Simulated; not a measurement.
# Phonon calculation of SiAsH₆Br

System: SiAsH₆Br.
Method: RKS PBE/def2-mTZVP.

It belongs to a series of runs on one base structure; here: vibrations at the highest image of the band. Figures and captions count atoms from 1; the log counts them from 0 in places.

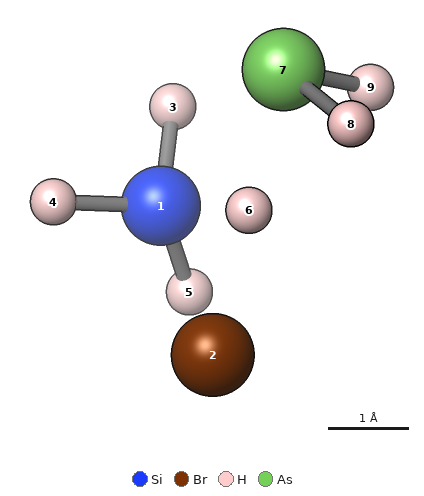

**Figure 1.** The structure as given in the input (ball-and-stick view, seen at a tilt; atoms are numbered from 1 in the order of the input).

Input:
```yaml
crystal:
  periodic: [false, false, false]
  atoms:
    - { symbol: Si, position_ang: [-0.98824, 0.479981, -0.289423] }
    - { symbol: Br, position_ang: [-1.13093, -1.601422, 1.504158] }
    - { symbol: H, position_ang: [-0.361238, 1.396003, -1.311135] }
    - { symbol: H, position_ang: [-1.572765, 1.352023, 0.757951] }
    - { symbol: H, position_ang: [-1.86404, -0.402307, -1.09917] }
    - { symbol: H, position_ang: [0.201617, -0.532327, 0.563508] }
    - { symbol: As, position_ang: [1.700499, 0.432809, 0.141039] }
    - { symbol: H, position_ang: [2.184679, -0.804155, 0.926506] }
    - { symbol: H, position_ang: [1.830419, -0.320706, -1.193434] }
basis:
  gaussian: { orbitals: def2-mTZVP }
hamiltonian:
  xc: pbe
phonons: {}
```

Run as:
```bash
dft run input.yaml --threads 2 --pin off --max-ram 3072MiB --backend cpu --events-out ev --progress --plain --runs-dir out
```

Output:
```
Engine: dft, aarch64-unknown-linux-gnu
Functional definition: PBE
  parameter kappa = 0.804
  parameter beta = 0.06672455060314922
  exchange = pbe_x(kappa = kappa, mu = beta*pi^2/3)
  correlation = pbe_c(beta = beta)
1202 factors; their error is unknown
mean field evaluation 1: about -138835.8920 eV, gradient 2.3e1 eV
mean field evaluation 2: about -138834.2019 eV, gradient 3.3e1 eV
mean field evaluation 4: about -138837.0859 eV, gradient 2.1e0 eV
mean field evaluation 8: about -138837.0951 eV, gradient 5.3e-2 eV
mean field evaluation 16: about -138837.0606 eV, gradient 8.0e-5 eV
mean field -138837.06059093 eV, -5102.1678695768 hartree, gradient 1.6e-5 eV, S^2 0.000000; 0 other end points of the search recorded, 0 dependent functions left out
the calculation of the forces begins
reference -138837.06063240 eV, -5102.1678711011 hartree; 44, 44 occupied and 68, 68 virtual orbitals, 1202 factors
these checks for a lower state are left out or cut short: stability, starts, cluster_reference, orbital_swaps, neighbouring_geometries, increment
1202 factors; their error is unknown
mean field -138837.06062967 eV, -5102.1678710005 hartree, gradient 1.1e-6 eV, S^2 0.000000; 0 other end points of the search recorded, 0 dependent functions left out
[... from here on the field's lines of each further geometry are left out, up to the last ...]
the calculation of the forces begins
reference -138837.06058264 eV, -5102.1678692723 hartree; 44, 44 occupied and 68, 68 virtual orbitals, 1202 factors
these checks for a lower state are left out or cut short: stability, starts, cluster_reference, orbital_swaps, neighbouring_geometries, increment
1202 factors; their error is unknown
mean field -138837.06055823 eV, -5102.1678683753 hartree, gradient 1.6e-6 eV, S^2 0.000000; 0 other end points of the search recorded, 0 dependent functions left out
the calculation of the forces begins
reference -138837.06059971 eV, -5102.1678698997 hartree; 44, 44 occupied and 68, 68 virtual orbitals, 1202 factors
WARN: phonons: modes at or below zero, which the zero-point energy, F, S and C_V leave out: 1, the lowest at -699.72 cm⁻¹. A minimum has none, and a first-order saddle one
Total energy: -138837.06063240 eV, -5102.1678711011 hartree
Atom 0 at    -0.988240     0.479981    -0.289423 Å, force     0.039185     0.027250     0.033579 eV/Å
Atom 1 at    -1.130930    -1.601422     1.504158 Å, force     0.003375    -0.002187     0.002541 eV/Å
Atom 2 at    -0.361238     1.396003    -1.311135 Å, force     0.009156     0.002769    -0.000344 eV/Å
Atom 3 at    -1.572765     1.352023     0.757951 Å, force    -0.003854     0.006566     0.007385 eV/Å
Atom 4 at    -1.864040    -0.402307    -1.099170 Å, force    -0.032353    -0.037141    -0.034817 eV/Å
Atom 5 at     0.201617    -0.532327     0.563508 Å, force    -0.005834    -0.000100     0.003196 eV/Å
Atom 6 at     1.700499     0.432809     0.141039 Å, force    -0.009560     0.009281    -0.011117 eV/Å
Atom 7 at     2.184679    -0.804155     0.926506 Å, force    -0.004958    -0.005740     0.002943 eV/Å
Atom 8 at     1.830419    -0.320706    -1.193434 Å, force     0.004843    -0.000698    -0.003366 eV/Å
Dipole moment:     0.388090     0.443423    -0.435092 e Å
Vibrations: -699.72 109.26 131.71 195.43 205.72 337.77 395.78 562.79 587.20 713.81 788.39 849.10 936.74 974.67 1005.53 1167.98 2076.44 2110.95 2139.75 2208.24 2249.51 cm⁻¹, zero-point energy 1.224144 eV
```

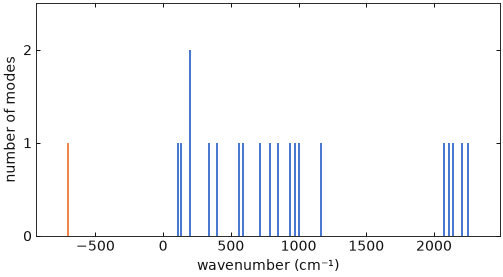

**Figure 2.** Harmonic vibrational wavenumbers from the force constants; neighbouring modes closer than 13 cm⁻¹ are counted in one stick, and imaginary ones are drawn at negative wavenumbers. 21 modes from 700i to 2250 cm⁻¹, 1 imaginary beyond 8i (700i cm⁻¹): a first-order saddle point, if the geometry is stationary.

Results in brief:

```tsv
quantity	value
outcome	converged
total energy	−138837.0606 eV
mean-field energy	−138837.0606 eV
largest force (length of the vector)	0.060 eV/Å
hardware	2 threads of Arm Neoverse V2, 24 GiB of memory available, shared host
wall time	63 s (CPU time 2 min)
peak memory	0.16 GiB
```
